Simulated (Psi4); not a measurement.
## Run report: C2H4B (charge +1), single-point calculation

- system: C2H4B, charge +1
- method: DSD-PBEP86/def2-TZVP, RKS (Psi4 1.11)

The geometry is that of the parent species in another charge or spin state. The geometry comes from this level: GFN2-xTB.

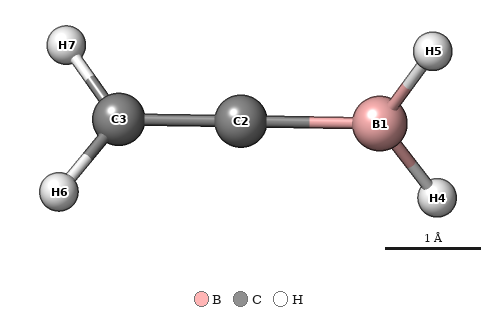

The input geometry (ball-and-stick view, seen at a tilt; atoms are numbered from 1 in the order of the input). Bond lengths as drawn: B–C 1.46 Å, B–H 1.17 Å, C–C 1.29 Å and C–H 1.08 Å.

**Input (run.py)**
```python
import psi4

psi4.set_memory('1600 MB')
psi4.set_num_threads(1)
psi4.set_output_file('c2h4b.out', False)

m = psi4.geometry("""
1 1
B     -1.075830     0.425360    -0.773780
C      0.057000    -0.020470     0.039540
C      1.051750    -0.415380     0.756660
H     -2.062370    -0.207830    -0.792290
H     -0.989160     1.411380    -1.402080
H      1.668510    -1.268180     0.495290
H      1.350100     0.075110     1.676660
symmetry c1
""")

psi4.set_options({
    'puream': True,
    'e_convergence': 1e-09,
    'd_convergence': 1e-08,
    'scf_type': 'pk',
    'dft_radial_points': 99,
    'dft_spherical_points': 590,
    'num_frozen_docc': 3,
})

E = psi4.energy("dsd-pbep86/def2-TZVP")
print('E =', round(E, 9))
```

Run on 1 thread of Intel Xeon @ 2.50GHz (Skylake/Cascade Lake), 160 GiB of memory available, shared host.

Run as:
```bash
python run.py
```

**Output**
```
Psi4 1.11 release

   => Loading Basis Set <=

    Name: DEF2-TZVP
    Role: ORBITAL
    Keyword: BASIS

         ---------------------------------------------------------
                                   SCF
                              RKS Reference
                        1 Threads,   1525 MiB Core
         ---------------------------------------------------------

  ==> Geometry <==

    Molecular point group: c1
    Full point group: C1

    Geometry (in Angstrom), charge = 1, multiplicity = 1:

       Center              X                  Y                   Z               Mass
    ------------   -----------------  -----------------  -----------------  -----------------
         B           -1.112399141196     0.439107734161    -0.799727964911    11.009305360000
         C            0.020430858804    -0.006722265839     0.013592035089    12.000000000000
         C            1.015180858804    -0.401632265839     0.730712035089    12.000000000000
         H           -2.098939141196    -0.194082265839    -0.818237964911     1.007825032230
         H           -1.025729141196     1.425127734161    -1.428027964911     1.007825032230
         H            1.631940858804    -1.254432265839     0.469342035089     1.007825032230
         H            1.313530858804     0.088857734161     1.650712035089     1.007825032230

  Running in c1 symmetry.

  Rotational constants: A =      4.49223  B =      0.27943  C =      0.27398 [cm^-1]
  Rotational constants: A = 134673.58820  B =   8377.03411  C =   8213.70882 [MHz]
  Nuclear repulsion =   51.996406147714772

  Charge       = 1
  Multiplicity = 1
  Electrons    = 20
  Nalpha       = 10
  Nbeta        = 10

  ==> Algorithm <==

  SCF Algorithm Type is PK.
  DIIS enabled.
  MOM disabled.
  Fractional occupation disabled.
  Guess Type is SAD.
  Energy threshold   = 1.00e-09
  Density threshold  = 1.00e-08
  Integral threshold = 1.00e-12

  ==> Primary Basis <==

  Basis Set: DEF2-TZVP
    Blend: DEF2-TZVP
    Number of shells: 49
    Number of basis functions: 117
    Number of Cartesian functions: 132
    Spherical Harmonics?: true
    Max angular momentum: 3

  ==> DFT Potential <==

   => LibXC <=

    Version 7.1.2

   => Composite Functional: DSD-PBEP86 <=

    DSD-PBEP86 SCS Double Hybrid XC Functional (not dispersion corrected)

    Deriv               =              1
    GGA                 =           TRUE
    Meta                =          FALSE

    Exchange Hybrid     =           TRUE
    MP2 Hybrid          =           TRUE

   => Exchange Functionals <=

    0.2800     XC_GGA_X_PBE

   => Exact (HF) Exchange <=

    0.7200               HF

   => Correlation Functionals <=

    0.4400     XC_GGA_C_P86

   => MP2 Correlation <=

    MP2 SCS Hybrid      =           TRUE
    MP2 OS Alpha        =       0.510000
    MP2 SS Alpha        =       0.360000

   => LibXC Density Thresholds  <==

    XC_GGA_C_P86:  1.00E-15
    XC_GGA_X_PBE:  1.00E-15

   => Molecular Quadrature <=

    Radial Scheme          =       TREUTLER
    Pruning Scheme         =           NONE
    Nuclear Scheme         =       TREUTLER

    Blocking Scheme        =         OCTREE
    BS radius alpha        =              1
    Pruning alpha          =              1
    Radial Points          =             99
    Spherical Points       =            590
    Total Points           =         392368
    Total Blocks           =           2827
    Max Points             =            256
    Max Functions          =            116
    Weights Tolerance      =       1.00E-15

  ==> Integral Setup <==

  Using in-core PK algorithm.
   Calculation information:
      Number of atoms:                   7
      Number of AO shells:              49
      Number of primitives:             84
      Number of atomic orbitals:       132
      Number of basis functions:       117

      Integral cutoff                 1.00e-12
      Number of threads:                 1

  Performing in-core PK
  Using 47658312 doubles for integral storage.
  We computed 707353 shell quartets total.
  Whereas there are 750925 unique shell quartets.

  ==> DiskJK: Disk-Based J/K Matrices <==

    J tasked:                  Yes
    K tasked:                  Yes
    wK tasked:                  No
    Memory [MiB]:             1029
    Schwarz Cutoff:          1E-12

  Cached 9.1% of DFT collocation blocks in 0.108 [GiB].

  Minimum eigenvalue in the overlap matrix is 9.3206757394E-05.
  Reciprocal condition number of the overlap matrix is 1.3182463825E-05.
    Using symmetric orthogonalization.

  ==> Pre-Iterations <==

  SCF Guess: Superposition of Atomic Densities via on-the-fly atomic UHF (no occupation information).

   -------------------------
    Irrep   Nso     Nmo
   -------------------------
     A        117     117
   -------------------------
    Total     117     117
   -------------------------

  ==> Iterations <==

                        Total Energy        Delta E     RMS |[F,P]|

   @RKS iter SAD:  -101.99264260257584   -1.01993e+02   0.00000e+00
   @RKS iter   1:  -102.58442785476711   -5.91785e-01   2.22696e-03 ADIIS/DIIS
   @RKS iter   2:  -102.62747550704552   -4.30477e-02   8.96440e-04 ADIIS/DIIS
   @RKS iter   3:  -102.63399605571897   -6.52055e-03   2.68564e-04 ADIIS/DIIS
   @RKS iter   4:  -102.63533925982597   -1.34320e-03   1.71850e-04 ADIIS/DIIS
   @RKS iter   5:  -102.63569609962997   -3.56840e-04   5.01310e-05 DIIS
   @RKS iter   6:  -102.63577006180341   -7.39622e-05   1.61441e-05 DIIS
   @RKS iter   7:  -102.63577664982422   -6.58802e-06   5.12471e-06 DIIS
   @RKS iter   8:  -102.63577796527940   -1.31546e-06   2.76692e-06 DIIS
   @RKS iter   9:  -102.63577870464054   -7.39361e-07   1.48084e-06 DIIS
   @RKS iter  10:  -102.63577904349135   -3.38851e-07   3.07072e-07 DIIS
   @RKS iter  11:  -102.63577905154163   -8.05028e-09   4.97574e-08 DIIS
   @RKS iter  12:  -102.63577905166021   -1.18575e-10   2.01799e-08 DIIS
   @RKS iter  13:  -102.63577905168596   -2.57501e-11   4.54357e-09 DIIS
  Energy and wave function converged.

  ==> Post-Iterations <==

   Electrons on quadrature grid:
      Ntotal   =   20.0000000211 ; deviation = 2.114e-08

    Orbital Energies [Eh]
    ---------------------

    Doubly Occupied:

       1A    -11.227308     2A    -11.156040     3A     -7.556413
       4A     -1.253987     5A     -1.027424     6A     -0.892691
       7A     -0.824235     8A     -0.752729     9A     -0.725724
      10A     -0.627833

    Virtual:

      11A     -0.335060    12A     -0.178416    13A     -0.125991
      14A     -0.090304    15A     -0.031323    16A     -0.023116
      17A     -0.013384    18A      0.004658    19A      0.033526
      20A      0.037458    21A      0.065205    22A      0.086988
      23A      0.094957    24A      0.167597    25A      0.176800
      26A      0.191876    27A      0.217443    28A      0.231273
      29A      0.241766    30A      0.289463    31A      0.330341
      32A      0.341387    33A      0.344591    34A      0.373536
      35A      0.383179    36A      0.407046    37A      0.476985
      38A      0.525830    39A      0.564503    40A      0.623168
      41A      0.650274    42A      0.667971    43A      0.707412
      44A      0.738728    45A      0.787678    46A      0.834601
      47A      0.849635    48A      0.871751    49A      0.880152
      50A      0.965650    51A      1.098332    52A      1.133068
      53A      1.148510    54A      1.239658    55A      1.392668
      56A      1.425098    57A      1.441487    58A      1.448363
      59A      1.484406    60A      1.499313    61A      1.525465
      62A      1.635952    63A      1.639593    64A      1.693395
      65A      1.722988    66A      1.727848    67A      1.749467
      68A      1.819533    69A      1.823702    70A      1.849372
      71A      1.898277    72A      1.979998    73A      2.000263
      74A      2.063910    75A      2.129876    76A      2.228524
      77A      2.279653    78A      2.331241    79A      2.363577
      80A      2.400335    81A      2.419138    82A      2.451374
      83A      2.530087    84A      2.593415    85A      2.615537
      86A      2.633653    87A      2.644752    88A      2.674146
      89A      2.738980    90A      2.787300    91A      2.837061
      92A      2.841643    93A      2.971242    94A      2.980666
      95A      3.014434    96A      3.034886    97A      3.058904
      98A      3.109955    99A      3.130002   100A      3.202144
     101A      3.206536   102A      3.241344   103A      3.365574
     104A      3.622866   105A      3.691129   106A      3.777536
     107A      3.808176   108A      3.948756   109A      4.140809
     110A      4.423842   111A      4.618811   112A      4.654356
     113A      4.791271   114A      4.935573   115A     15.134147
     116A     22.816035   117A     23.302242

    Final Occupation by Irrep:
              A
    DOCC [    10 ]
    NA   [    10 ]
    NB   [    10 ]

  @RKS Final Energy:  -102.63577905168596

   => Energetics <=

    Nuclear Repulsion Energy =             51.9964061477147723
    One-Electron Energy =                -233.9053379915703204
    Two-Electron Energy =                  83.8382652793643217
    DFT Exchange-Correlation Energy =      -4.5651124871947228
    Empirical Dispersion Energy =           0.0000000000000000
    VV10 Nonlocal Energy =                  0.0000000000000000
    Total Energy =                       -102.6357790516859581

Computation Completed

Properties will be evaluated at   0.000000,   0.000000,   0.000000 [a0]

Properties computed using the SCF density matrix

 Multipole Moments:

 ------------------------------------------------------------------------------------
     Multipole            Electronic (a.u.)      Nuclear  (a.u.)        Total (a.u.)
 ------------------------------------------------------------------------------------

 L = 1.  Multiply by 2.5417464519 to convert [e a0] to [Debye]
 Dipole X            :         -0.4006921            0.8928541            0.4921620
 Dipole Y            :          0.1626119           -0.3573804           -0.1947685
 Dipole Z            :         -0.2892167            0.6443451            0.3551284
 Magnitude           :                                                    0.6373965

 ------------------------------------------------------------------------------------

	total time  =         32 seconds =       0.53 minutes

   => Loading Basis Set <=

    Name: (DEF2-TZVP AUX)
    Role: RIFIT
    Keyword: DF_BASIS_MP2

	 --------------------------------------------------------
	                          DF-MP2
	      2nd-Order Density-Fitted Moller-Plesset Theory
	              RMP2 Wavefunction,   1 Threads

	 --------------------------------------------------------

   => Auxiliary Basis Set <=

  Basis Set: (DEF2-TZVP AUX)
    Blend: DEF2-TZVP-RI
    Number of shells: 94
    Number of basis functions: 288
    Number of Cartesian functions: 349
    Spherical Harmonics?: true
    Max angular momentum: 4

	 --------------------------------------------------------
	                 NBF =   117, NAUX =   288
	 --------------------------------------------------------
	   CLASS    FOCC     OCC    AOCC    AVIR     VIR    FVIR
	   PAIRS       3      10       7     107     107       0
	 --------------------------------------------------------

	-----------------------------------------------------------
	 ==================> DF-MP2 Energies <====================
	-----------------------------------------------------------
	 Reference Energy          =    -102.6357790516859581 [Eh]
	 Singles Energy            =      -0.0000000000000000 [Eh]
	 Same-Spin Energy          =      -0.0832985957370434 [Eh]
	 Opposite-Spin Energy      =      -0.3245851461747865 [Eh]
	 Correlation Energy        =      -0.4078837419118299 [Eh]
	 Total Energy              =    -103.0436627935977896 [Eh]
	-----------------------------------------------------------
	 ================> DF-SCS-MP2 Energies <==================
	-----------------------------------------------------------
	 SCS Same-Spin Scale       =       0.3600000000000000 [-]
	 SCS Opposite-Spin Scale   =       0.5100000000000000 [-]
	 SCS Same-Spin Energy      =      -0.0299874944653356 [Eh]
	 SCS Opposite-Spin Energy  =      -0.1655384245491411 [Eh]
	 SCS Correlation Energy    =      -0.4172683739887582 [Eh]
	 SCS Total Energy          =    -103.0530474256747198 [Eh]
	-----------------------------------------------------------

    DSD-PBEP86 Energy Summary
    -------------------------
    DFT Reference Energy                  =  -102.6357790516859581
    Scaled MP2 Correlation                =    -0.1955259190144767
    @Final double-hybrid DFT total energy =  -102.8313049707004296

	total time  =          0 seconds =       0.00 minutes
```

**Standard output**
```
E = -102.831304971
```

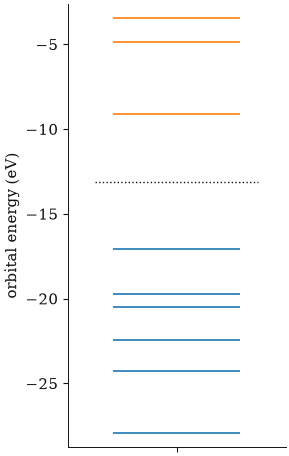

Orbital energies near the frontier; the dotted line parts filled from empty levels, and levels within 0.02 eV of each other stand side by side. Highest filled −17.08 eV, lowest empty −9.12 eV, 7.96 eV apart.

**Results in brief**

```csv
quantity,value
outcome,converged
total energy,−102.831305 hartree
SCF energy,−102.635779 hartree
basis functions,117
HOMO,−17.08 eV
LUMO,−9.12 eV
wall time,34 s
peak memory,0.7 GiB
```
